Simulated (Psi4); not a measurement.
# M06-L/cc-pVDZ run of C3H7N (azetidine)

Aim: the energy change on altering one bond length of C3H7N (azetidine) at M06-L/cc-pVDZ, from 2 runs. 

The results are computed with Psi4 1.11.

2 further runs of the same task are left out: 2 set aside as unsound or not needed. Runs told in other sessions of the task aren't counted.

**1. Starting point**

C3H7N has 11 atoms, charge 0, and is taken as a singlet. SMILES: `C1CNC1`. The coordinates come from a PBE0-D4/def2-TZVP relaxation.

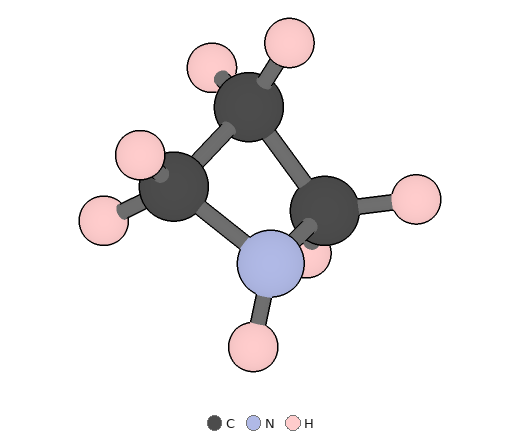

Viewed from a chosen angle; carbon dark grey, nitrogen light blue, hydrogen pink.

**2. Energy and forces at M06-L/cc-pVDZ**

c3h7n.xyz reads:

```xyz
11
C3H7N
C     -0.695400     0.475810    -0.497970
C     -0.594330    -0.329730     0.806540
N      0.647910    -0.931170     0.296130
C      0.802540     0.175340    -0.661540
H     -1.300640    -0.032390    -1.248690
H     -0.999030     1.519150    -0.427920
H     -0.450250     0.325550     1.676690
H     -1.391130    -1.043390     1.031510
H      1.395250    -1.041810     0.969150
H      1.423960     1.003210    -0.293070
H      1.161100    -0.120580    -1.650830
```

run.py reads:

```python
import psi4

psi4.set_memory(2200000000)
psi4.set_num_threads(1)
psi4.set_output_file('c3h7n.out', False)

with open('c3h7n.xyz') as f:
    atoms = ''.join(f.readlines()[2:])
geom = psi4.geometry('0 1\n' + atoms + 'symmetry c1\nno_reorient\nno_com')

psi4.set_options({
    'reference': 'rks',
    'puream': True,
    'e_convergence': 1e-09,
    'd_convergence': 1e-08,
    'scf_type': 'pk',
    'dft_radial_points': 99,
    'dft_spherical_points': 590,
})

e, wfn = psi4.gradient("m06-l/cc-pVDZ", return_wfn=True)
psi4.oeprop(wfn, "DIPOLE", "QUADRUPOLE", "LOWDIN_CHARGES", title="M06-L")
print('gradient / Eh bohr^-1')
print(e.np.round(6))
print(f'energy = {wfn.energy():.10f} Eh')
for k, v in sorted(psi4.core.scalar_variables().items()):
    print(f'{k:45s} {v:18.10f}')
```

On the command line:

```bash
$ python run.py
```

c3h7n.out:

```text
[...]
  Running in c1 symmetry.
[...]
  Nuclear repulsion =  129.351746507173630
[...]
  Multiplicity = 1
[...]
  Nalpha       = 16
  Nbeta        = 16
[...]
    Number of basis functions: 91
[...]
   @RKS iter   1:  -172.85731862053714    2.50628e-03   8.89347e-03 DIIS/ADIIS
[...]
   @RKS iter  12:  -173.22352178577017   -4.54747e-13   7.68441e-10 DIIS
[...]
    Orbital Energies [Eh]
    ---------------------
    Doubly Occupied:
       1A    -14.157483     2A    -10.074965     3A    -10.074964
       4A    -10.052613     5A     -0.890948     6A     -0.681090
       7A     -0.630099     8A     -0.517048     9A     -0.474394
      10A     -0.437866    11A     -0.364493    12A     -0.346046
      13A     -0.324866    14A     -0.296435    15A     -0.283718
      16A     -0.186218
[...]
  @RKS Final Energy:  -173.22352178577017
   => Energetics <=
    Nuclear Repulsion Energy =            129.3517465071736297
    One-Electron Energy =                -488.6402611345481546
    Two-Electron Energy =                 211.9286946973004149
    DFT Exchange-Correlation Energy =     -25.8637018556960712
    Empirical Dispersion Energy =           0.0000000000000000
    VV10 Nonlocal Energy =                  0.0000000000000000
    Total Energy =                       -173.2235217857701741
[...]
  -Total Gradient:
     Atom            X                  Y                   Z
    ------   -----------------  -----------------  -----------------
       1       -0.007112240577     0.004890597946    -0.005084298862
       2       -0.005528918976    -0.002996689942     0.007211145630
       3        0.005931038925     0.003340103873     0.006792602046
       4        0.007169372266     0.001597515638    -0.006127751016
       5        0.002996088675     0.001918404708     0.003510798646
       6        0.001881440545    -0.004991620319     0.000073465475
       7        0.000670012916    -0.003091239971    -0.004565748871
       8        0.004294365437     0.003625045440    -0.002176711941
       9       -0.004301290578    -0.000859520898    -0.004388987938
      10       -0.003224393632    -0.004500956524    -0.000475691925
      11       -0.002765581588     0.001070028991     0.005241136081
[...]
 Multipole Moments:
 ------------------------------------------------------------------------------------
     Multipole            Electronic (a.u.)      Nuclear  (a.u.)        Total (a.u.)
 ------------------------------------------------------------------------------------
 L = 1.  Multiply by 2.5417464519 to convert [e a0] to [Debye]
 Dipole X            :         -2.6594787            2.7429186            0.0834399
 Dipole Y            :          7.8938402           -7.5209777            0.3728625
 Dipole Z            :          0.1851286            0.0225444            0.2076730
 Magnitude           :                                                    0.4348755
 L = 2.  Multiply by 1.3450342976 to convert [e a0^2] to [Debye ang]
 Quadrupole XX       :        -96.4370369           78.4706538          -17.9663831
 Quadrupole XY       :         16.3183955          -16.1556821            0.1627135
[...]
```

The script printed:

```text
gradient / Eh bohr^-1
[[-7.112e-03  4.891e-03 -5.084e-03]
 [-5.529e-03 -2.997e-03  7.211e-03]
 [ 5.931e-03  3.340e-03  6.793e-03]
 [ 7.169e-03  1.598e-03 -6.128e-03]
 [ 2.996e-03  1.918e-03  3.511e-03]
 [ 1.881e-03 -4.992e-03  7.300e-05]
 [ 6.700e-04 -3.091e-03 -4.566e-03]
 [ 4.294e-03  3.625e-03 -2.177e-03]
 [-4.301e-03 -8.600e-04 -4.389e-03]
 [-3.224e-03 -4.501e-03 -4.760e-04]
 [-2.766e-03  1.070e-03  5.241e-03]]
energy = -173.2235217858 Eh
CURRENT ENERGY                                   -173.2235217858
CURRENT REFERENCE ENERGY                         -173.2235217858
DD SOLVATION ENERGY                                 0.0000000000
DFT FUNCTIONAL TOTAL ENERGY                      -173.2235217858
DFT TOTAL ENERGY                                 -173.2235217858
DFT VV10 ENERGY                                     0.0000000000
DFT XC ENERGY                                     -25.8637018557
GRID ELECTRONS ALPHA                               15.9999991930
GRID ELECTRONS BETA                                15.9999991930
GRID ELECTRONS TOTAL                               31.9999983860
NUCLEAR REPULSION ENERGY                          129.3517465072
ONE-ELECTRON ENERGY                              -488.6402611345
PCM POLARIZATION ENERGY                             0.0000000000
PE ENERGY                                           0.0000000000
SCF ITERATION ENERGY                             -173.2235217858
SCF ITERATIONS                                     12.0000000000
SCF TOTAL ENERGY                                 -173.2235217858
TWO-ELECTRON ENERGY                               211.9286946973
XC GRID RADIAL POINTS                              99.0000000000
XC GRID SPHERICAL POINTS                          590.0000000000
XC GRID TOTAL POINTS                           601213.0000000000
```

It took 89 s on 1 thread of Intel Xeon Platinum 8259CL at 2.50GHz (Skylake/Cascade Lake), shared host; peak memory 1.3 GiB.

**3. The distorted shape**

c3h7n.inp reads:

```
memory 2200 mb

molecule mol {
  C
  C 1 1.536508
  N 2 1.471533 1 88.5859
  C 3 1.471532 2 90.40728 1 19.95255
  H 1 1.090029 2 112.13705 3 93.008
  H 1 1.088879 5 109.6458 2 -132.803
  H 2 1.098777 3 114.06269 4 -93.15591
  H 2 1.257 7 108.7817 3 129.61239
  H 3 1.011788 4 115.94491 1 -139.29442
  H 4 1.098773 3 114.06285 9 -26.18581
  H 4 1.093082 10 108.78154 3 -129.61212
  symmetry c1
}

set reference rks
set puream true
set e_convergence 1e-09
set d_convergence 1e-08
set scf_type pk
set dft_radial_points 99
set dft_spherical_points 590

result, w = gradient('m06-l/cc-pVDZ', return_wfn=True)
print_variables()
```

On the command line:

```bash
$ psi4 -n 1 c3h7n.inp c3h7n.out
```

c3h7n.out, cut to the lines that bear on the results:

```text
[...]
  Running in c1 symmetry.
[...]
  Nuclear repulsion =  128.694817545340584
[...]
  Multiplicity = 1
[...]
  Nalpha       = 16
  Nbeta        = 16
[...]
    Number of basis functions: 91
[...]
   @RKS iter   1:  -172.84020713386627   -2.57636e-02   8.95587e-03 ADIIS/DIIS
[...]
   @RKS iter  12:  -173.21307888978464   -8.69704e-12   9.08109e-09 DIIS
[...]
  @RKS Final Energy:  -173.21307888978464
   => Energetics <=
    Nuclear Repulsion Energy =            128.6948175453405838
    One-Electron Energy =                -487.3140060072898336
    Two-Electron Energy =                 211.2152680827081213
    DFT Exchange-Correlation Energy =     -25.8091585105435115
    Empirical Dispersion Energy =           0.0000000000000000
    VV10 Nonlocal Energy =                  0.0000000000000000
    Total Energy =                       -173.2130788897846401
[...]
 Multipole Moments:
 ------------------------------------------------------------------------------------
     Multipole            Electronic (a.u.)      Nuclear  (a.u.)        Total (a.u.)
 ------------------------------------------------------------------------------------
[...]
  -Total Gradient:
     Atom            X                  Y                   Z
    ------   -----------------  -----------------  -----------------
       1       -0.000417161575     0.005661921598    -0.007698397863
       2        0.047058316955    -0.015118586491    -0.019776940420
       3        0.008319042129    -0.004644825051     0.003353085123
       4        0.002554084863    -0.008188142538    -0.005624656068
       5        0.004139453111    -0.000422448686     0.002386380939
       6       -0.002638876182    -0.003905401889     0.002465922250
       7       -0.001674801553    -0.004369909566    -0.004158023256
       8       -0.049663179139     0.024146338904     0.027971530256
       9       -0.004322580601     0.001741469717    -0.004106706536
      10       -0.005019784311     0.000682851902     0.001596213113
      11        0.001680269954     0.004412667479     0.003599395523
[...]
```

Run time: 89 s. Hardware: 1 thread of Intel Xeon Platinum 8259CL at 2.50GHz (Skylake/Cascade Lake), shared host; peak memory 1.4 GiB.

**4. What came out**

Level: M06-L/cc-pVDZ.

| quantity | value |
| --- | --- |
| first shape: total energy | -173.22352 Eh |
| first shape: dipole moment | 1.11 D |
| first shape: HOMO energy | -5.07 eV |
| first shape: LUMO energy | 1.78 eV |
| first shape: HOMO–LUMO gap | 6.85 eV |
| first shape: largest force on an atom | 0.515 eV/Å |
| distorted shape: total energy | -173.21308 Eh |
| distorted shape: dipole moment | 1.21 D |
| distorted shape: HOMO energy | -5.12 eV |
| distorted shape: LUMO energy | 1.71 eV |
| distorted shape: HOMO–LUMO gap | 6.83 eV |
| distorted shape: largest force on an atom | 3.183 eV/Å |
| energy change with the C2–H8 bond stretched from 1.093 to 1.257 Å | 0.284 eV |

What this shows: With the C2–H8 bond stretched from 1.093 to 1.257 Å the energy rises by 0.28 eV (6.6 kcal/mol). The first shape isn't relaxed at this level, so the change isn't measured from a minimum. The largest force (first shape) is 0.52 eV/Å: the shape isn't a stationary point for this species at this level.
